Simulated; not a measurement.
# V(100) / 3 layers Au(100) / V(100): conductance against the set of pseudopotentials, part 2 of 2

Aim: how far does the set of pseudopotentials move the conductance of V(100) / 3 layers Au(100) / V(100), and what does each rung cost?

unnamed code; plane-wave DFT, PBE, JTH PAW files; ballistic transport by layer matching (Landauer), zero bias (the session's first sound run).

So far, junction conductance per cell (G₀): step 2 (rung 1, PBE JTH) 0.560; step 3 (PBE norm-conserving, cutoff 1142.88 eV) 0.556; step 4 (PBE norm-conserving, cutoff 1142.88 eV, other accuracy preset) 0.554. Also lead conductance per cell (G₀): step 2 2.52; step 3 2.51; step 4 2.51.

### 5. Rung 4, cutoff 840 eV

This rung of a ladder sets the set of pseudopotentials to dft, with a cutoff of 840 eV.

This step: plane-wave DFT, PBE, PAW files; ballistic transport by layer matching (Landauer), zero bias.

File input.yaml:

```yaml
crystal:
  lattice:
    - [3.026, 0.0, 0.0]
    - [0.0, 3.026, 0.0]
    - [0.0, 0.0, 22.1987788557]
  atoms:
    - { symbol: V, position: [0.0, 0.0, 0.0340784511] }
    - { symbol: V, position: [0.5, 0.5, 0.1022353533] }
    - { symbol: V, position: [0.0, 0.0, 0.1703922556] }
    - { symbol: V, position: [0.5, 0.5, 0.2385491578] }
    - { symbol: V, position: [0.0, 0.0, 0.30670606] }
    - { symbol: Au, position: [0.5, 0.5, 0.382496857] }
    - { symbol: Au, position: [0.0, 0.0, 0.4659215489] }
    - { symbol: Au, position: [0.5, 0.5, 0.5493462407] }
    - { symbol: V, position: [0.0, 0.0, 0.6251370378] }
    - { symbol: V, position: [0.5, 0.5, 0.69329394] }
    - { symbol: V, position: [0.0, 0.0, 0.7614508422] }
    - { symbol: V, position: [0.5, 0.5, 0.8296077444] }
    - { symbol: V, position: [0.0, 0.0, 0.8977646467] }
    - { symbol: V, position: [0.5, 0.5, 0.9659215489] }
kpoints:
  mp_grid: { grid: [10, 10, 2] }
hamiltonian:
  xc: pbe
  pseudopotentials: { kind: paw, source: dft }
scf:
  occupations: { method: fermi_dirac, width: 0.1 }
output:
  transmission:
    leads: [[0, 1]]
    kmesh: [16, 16]
    e_range: [-0.27, 0.27]
    de: 0.036
```

On the command line:

```
dft run input.yaml --threads 4 --pin off --max-ram 8192MiB --backend cpu --events-out ev --progress --plain --runs-dir out
```

Numbers of over 12 decimals in the logs are rounded to 6 here.

The program printed:

```text
[...]
Crystal: 14 atoms, lattice volume = 203.267 Å³
Basis set: ecut = 840 eV, 11177 PW (Γ)
Bands: 120, of which v1, the nominal top of the filled ones, is band 100 counted from 1 (99 counted from 0)
Symmetry: 16 space group operations
[...]
k-points: 42 of 200
[...]
--- Transmission ---
  basis      : 161 plane waves across, 56 finite elements along
  points     : 45, standing for a mesh of 16 x 16
[...]
filled         : 10.1 meV over the level at which it is neutral
    channels       : 2.511719e0 a spin
[...]
slowest decay  : 0.0220 /Å at (0.3750, 0.2500)
  junction   : crystal 0 to crystal 0, -0.40 to 20.28 Å
    transmission   : 5.473149e-1 a spin
[...]
resistance     : 1.6534e-3 Ω µm² beyond half of each lead's own
[key lines of the parts left out:]
SCF converged after 14 iterations
Free energy (F): -71579.730555 eV
Fermi energy:    17.413676 eV
```

Elapsed: 6.9 min, on 4 threads of Arm Neoverse V1, shared host; peak memory 2.6 GiB.

This step gave:

```yaml
free_energy: -71579.7306 eV
energy_at_zero_smearing: -71579.4146 eV
fermi_energy: 17.41 eV
step_of_the_lead_s_potential: 2.1 meV
lead_conductance_per_cell: 2.519 G₀
conductance_of_the_junction: 4.71e14 S/m²
junction_conductance_per_cell: 0.5567 G₀
estimated_errors_of_the_junction_s_conductance: 0.1, 0, 19.2, 1.9, 1.2 % (energy step, band edges, k-mesh, leads' steps, distance from neutral)
area_resistance_that_the_stack_adds_contact_term_taken_off_spin_by_spin: 1.653 fΩ m²
```

Per spin. The transmission, zone mean by energy, zero at the Fermi level:

| energy (eV) | transmission, zone mean |
| --- | --- |
| -0.270 | 0.489 |
| -0.234 | 0.525 |
| -0.198 | 0.526 |
| -0.162 | 0.553 |
| -0.126 | 0.597 |
| -0.090 | 0.614 |
| -0.054 | 0.621 |
| -0.018 | 0.549 |
| 0.018 | 0.547 |
| 0.054 | 0.532 |
| 0.090 | 0.482 |
| 0.126 | 0.496 |
| 0.162 | 0.474 |
| 0.198 | 0.448 |
| 0.234 | 0.468 |
| 0.270 | 0.452 |

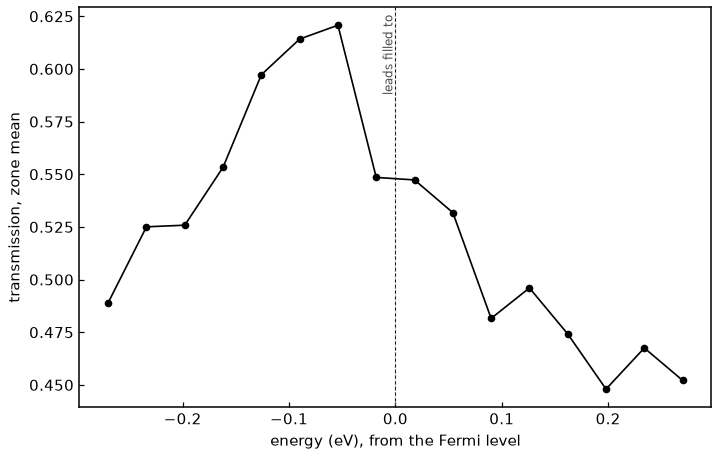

Transmission, zone mean, plotted against energy.

The conductance of the junction is 4.7e14 S/m², 0.48 % over the 4.7e14 S/m² of the last finished run, within the error estimates, leads' steps apart, of 19 and 19 %.

### 6. All levels side by side

Times are for 4 threads of Arm Neoverse V1, shared host. Results by setting:

| no. | rung | conductance of the junction (S/m²) | area resistance that the stack adds (contact term taken off, spin by spin) (fΩ m²) | time | memory (GiB) |
| --- | --- | --- | --- | --- | --- |
| 1 | jth | 4.74e14 | 1.643 | 25 min | 4.7 |
| 2 | nc-default | 4.70e14 | 1.657 | 17 min | 3.3 |
| 3 | nc-standard | 4.69e14 | 1.663 | 17 min | 3.3 |
| 4 | dft | 4.71e14 | 1.653 | 6.9 min | 2.6 |

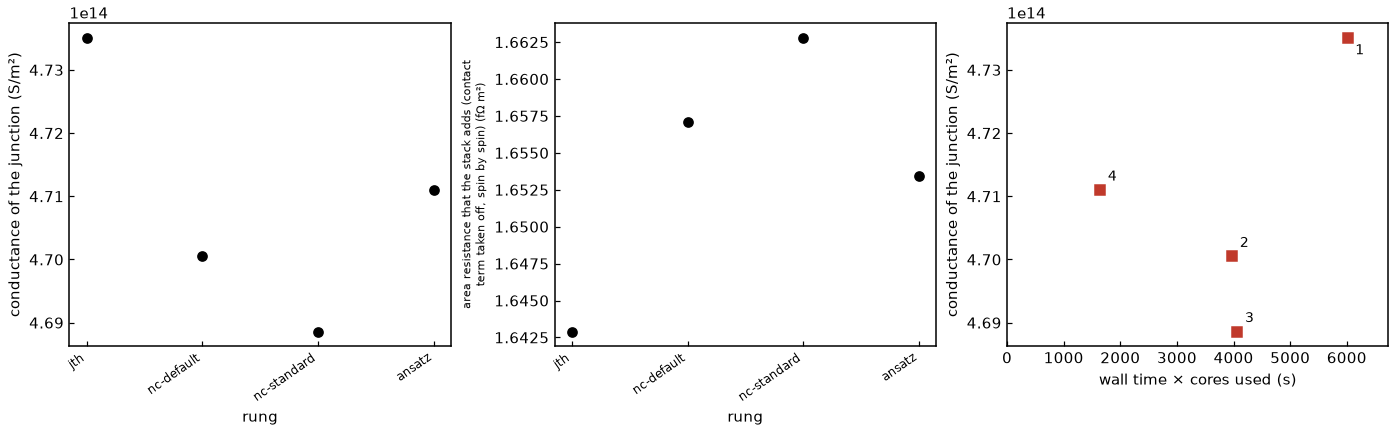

The series as plots; the last panel sets the first result against cost, with the runs numbered as in the table.

The runs together. The transmission, zone mean by energy, zero at the Fermi level:

| energy (eV) | jth | nc-default | nc-standard | dft |
| --- | --- | --- | --- | --- |
| -0.270 | 0.491 | 0.487 | 0.487 | 0.489 |
| -0.234 | 0.527 | 0.524 | 0.524 | 0.525 |
| -0.198 | 0.528 | 0.524 | 0.525 | 0.526 |
| -0.162 | 0.556 | 0.552 | 0.552 | 0.553 |
| -0.126 | 0.601 | 0.597 | 0.596 | 0.597 |
| -0.090 | 0.619 | 0.614 | 0.613 | 0.614 |
| -0.054 | 0.625 | 0.611 | 0.612 | 0.621 |
| -0.018 | 0.550 | 0.555 | 0.551 | 0.549 |
| 0.018 | 0.553 | 0.548 | 0.547 | 0.547 |
| 0.054 | 0.536 | 0.532 | 0.531 | 0.532 |
| 0.090 | 0.484 | 0.482 | 0.482 | 0.482 |
| 0.126 | 0.497 | 0.493 | 0.493 | 0.496 |
| 0.162 | 0.475 | 0.456 | 0.456 | 0.474 |
| 0.198 | 0.450 | 0.448 | 0.447 | 0.448 |
| 0.234 | 0.470 | 0.468 | 0.467 | 0.468 |
| 0.270 | 0.455 | 0.452 | 0.452 | 0.452 |

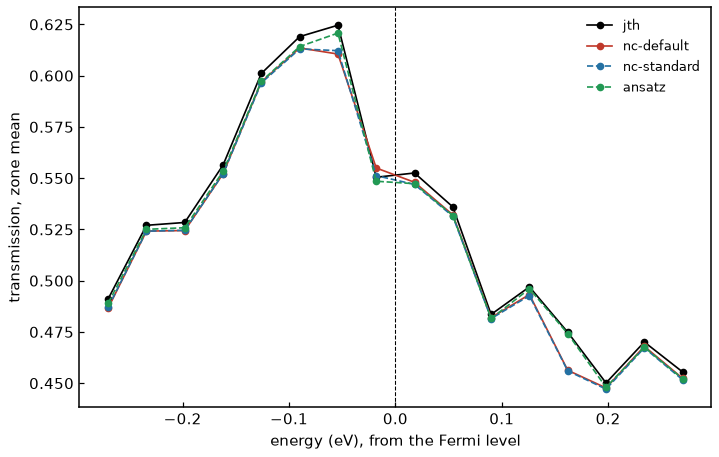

Transmission, zone mean, plotted against energy.

### 7. What came out

| Quantity | Value |
| --- | --- |
| conductance, set of pseudopotentials jth | 0.4735×10¹⁵ S/m² |
| conductance, set of pseudopotentials nc-default | 0.4701×10¹⁵ S/m² |
| conductance, set of pseudopotentials nc-standard | 0.4689×10¹⁵ S/m² |
| conductance, set of pseudopotentials dft | 0.4711×10¹⁵ S/m² |

In words: Over the ladder the conductance spans 0.99 %. The choices span 0.99 % in the conductance and a factor of 3.7 in time; none of them is the reference. Spin-orbit coupling is left out, which matters for Au. The program's error estimate for the conductance, leads' steps apart, is near 19 %. Au(100) is stretched by 4.9 % in plane to fit V(100), at its own atomic volume.

[Logs are printed without paths, hosts, clocks, repeated set-up lines and the standing remarks that a program may print on its own settings, such as how far it seeks lower states.]

[Hosts, paths, dates, database ids (printed as entryN), source tags and the programs' standing remarks are cut or masked in the printed files.]
